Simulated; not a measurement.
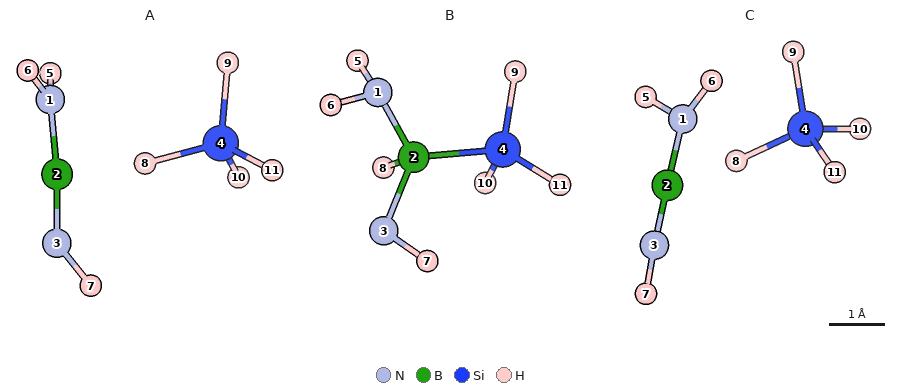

3 geometries from one relaxation of BSiN2H7, in shuffled order. The picture is a ball-and-stick view, seen at a tilt.

The run was meant to prepare an end point of a later path (hydrogen shift) calculation, from a guessed geometry; whether the relaxed structure still is that end point isn't judged here.

Computed with an electronic-structure code, UKS PBE0/def2-SVP. Set-up: collinear spin; force threshold 0.02 eV/Å; at most 50 steps.

> Put them in the order of the run, from the start to the converged end.

B, A, C. They are steps 0, 12, 39, at +95.5 kcal/mol, +2.61 kcal/mol relative to the last. The atom that moves furthest after the best rigid fit is H7 (2.01 Å). By element the largest moves are H 2.01 Å, B 1.49 Å, N 1.43 Å, Si 0.96 Å. Some distances before and after: B2–H8 1.170 → 3.806 Å, B2–Si4 1.961 → 4.105 Å, Si4–H8 2.222 → 1.491 Å, B2–N3 1.501 → 1.248 Å. New bonds form: Si4–H8 (2.22 → 1.49 Å). Bonds break: B2–H8 (1.17 → 3.81 Å), B2–Si4 (1.96 → 4.10 Å). Bond angles that change, for instance: B2–N3–H7 107.2° → 177.4°, N1–B2–N3 119.3° → 178.7°, B2–N1–H5 108.5° → 119.3°. Over 37 accepted moves (39 points after the start) the energy falls by 95.5 kcal/mol. The largest force component goes from 3.2 to 0.019 eV/Å. The line search rejected the trial steps at points 13, 29 of the run, counted from 0.

The PBE0/def2-SVP relaxation behind this (11 atoms in its input) needed 1.8 min of wall time on 2 threads of Arm Neoverse V2, with a peak memory of 0.28 GiB. Launch command: `dft run input.yaml --threads 2 --pin off --max-ram 3072MiB --backend cpu --events-out ev --progress --plain --runs-dir out`. The host was shared, and the program was a development build.
